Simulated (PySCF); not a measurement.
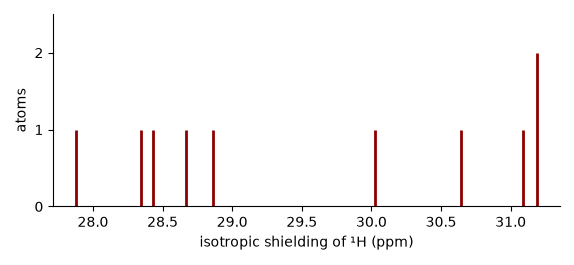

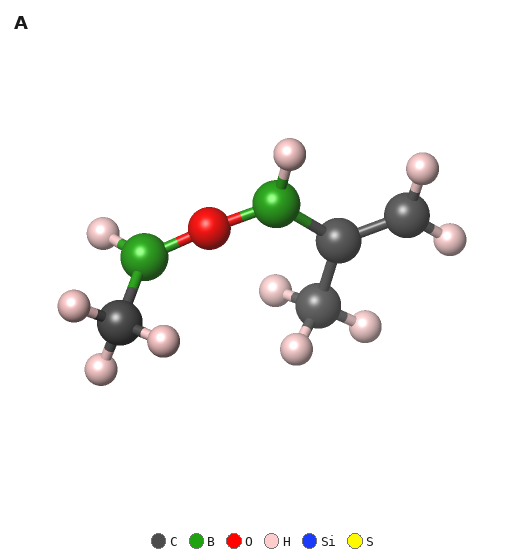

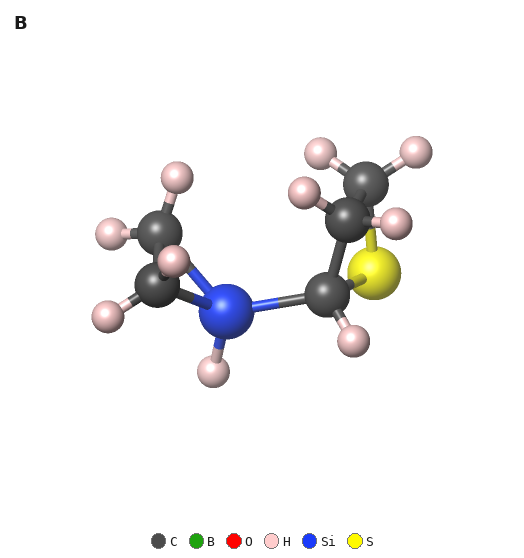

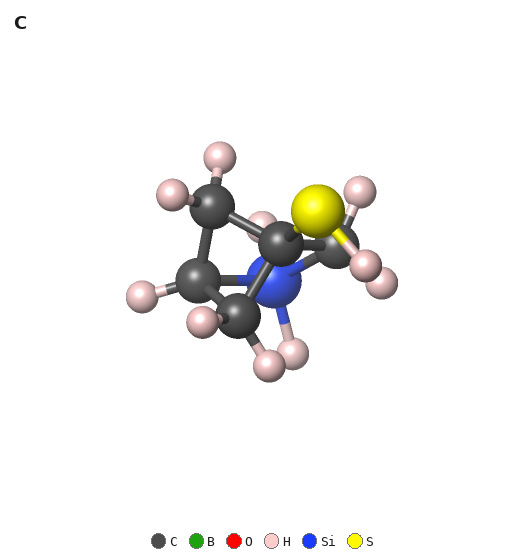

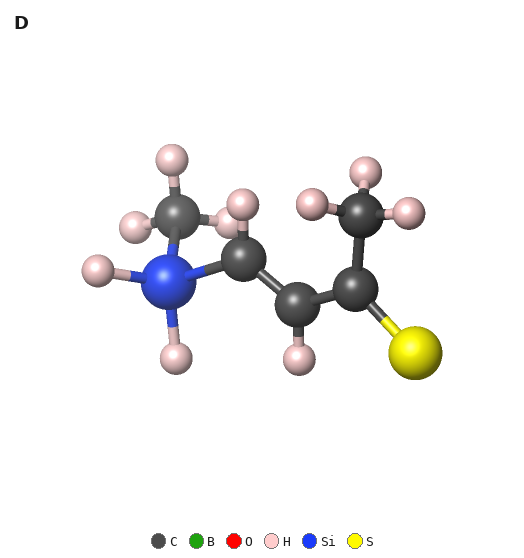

The sticks are computed shieldings of one of the molecules, for one fixed geometry (GFN2-xTB) with near-equal lines merged to their mean. Low shielding means a high chemical shift. Method: GIAO PBE0/pcSseg-1 NMR shielding, non-relativistic, gas phase (PySCF 2.14.0).

### Which molecule gives this pattern?

B, `C1C[C@@H]([SiH]2CC2)S1`. Its 10 H atoms give lines at 27.88, 28.34, 28.43, 28.67, 28.86, 30.03, 30.64, 31.09, 31.19 (2 atoms) ppm.

The geometry is semi-empirical. Around B, Si such bond lengths and angles can be off by a tenth of an ångström or more and by several degrees, and values that hang on the shape move with them.

Cost: 4 timed runs behind this (PBE0/pcSseg-1 NMR shielding; inputs of 17 atoms) took 53 to 71 s of wall time each, on one thread of Arm Neoverse N1. The hosts were shared with other jobs.
